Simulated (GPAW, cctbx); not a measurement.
# How the cutoff changes the density of MgO

MgO (space group Fm3̄m, No. 225), a = 4.251 Å. Three structure factors of the conventional cell, by PBE in GPAW, with cutoffs from 300 eV to 750 eV on an 8 × 8 × 8 mesh. The geometry is the one relaxed with PBE.

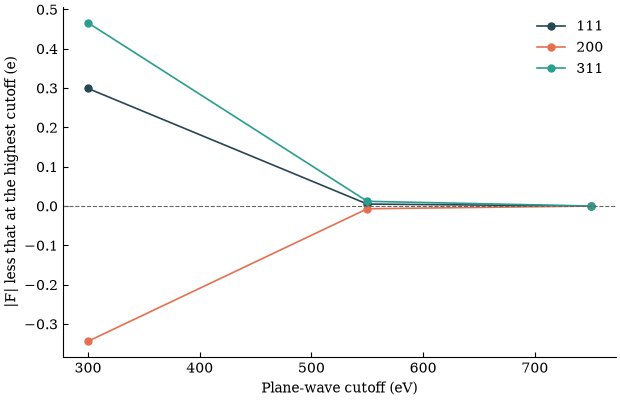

At 300 eV the worst of the three is off by 0.466 e from the last run. From 550 eV on, all three stay within 0.02 e of it. Bonding changes these structure factors by 1.42, 1.06 and 0.20 e, against which the error of the coarsest run isn't small.

Unless a measurement is named, the values are calculated.

What the underlying runs cost (MgO), on shared hosts:

| program | run | level | atoms | k-mesh | cutoff | hardware | runs | wall time |
| --- | --- | --- | --- | --- | --- | --- | --- | --- |
| GPAW | SCF and density | PBE | 2 | 8×8×8 | 550 eV | 4 MPI ranks of Arm Neoverse V2 | 1 | 4.2 s |
| cctbx | structure factors | – | – | – | – | 1 thread of Arm Neoverse V2 | 2 | 0.19 s each |
| GPAW | SCF and density | PBE | 2 | 8×8×8 | 300 eV | 4 MPI ranks of Arm Neoverse V2 | 1 | 3.1 s |
| GPAW | SCF and density | PBE | 2 | 8×8×8 | 750 eV | 4 MPI ranks of Arm Neoverse V2 | 1 | 4.4 s |

Each time is that of one step. Some steps read the files of earlier runs, which need not all be listed here.
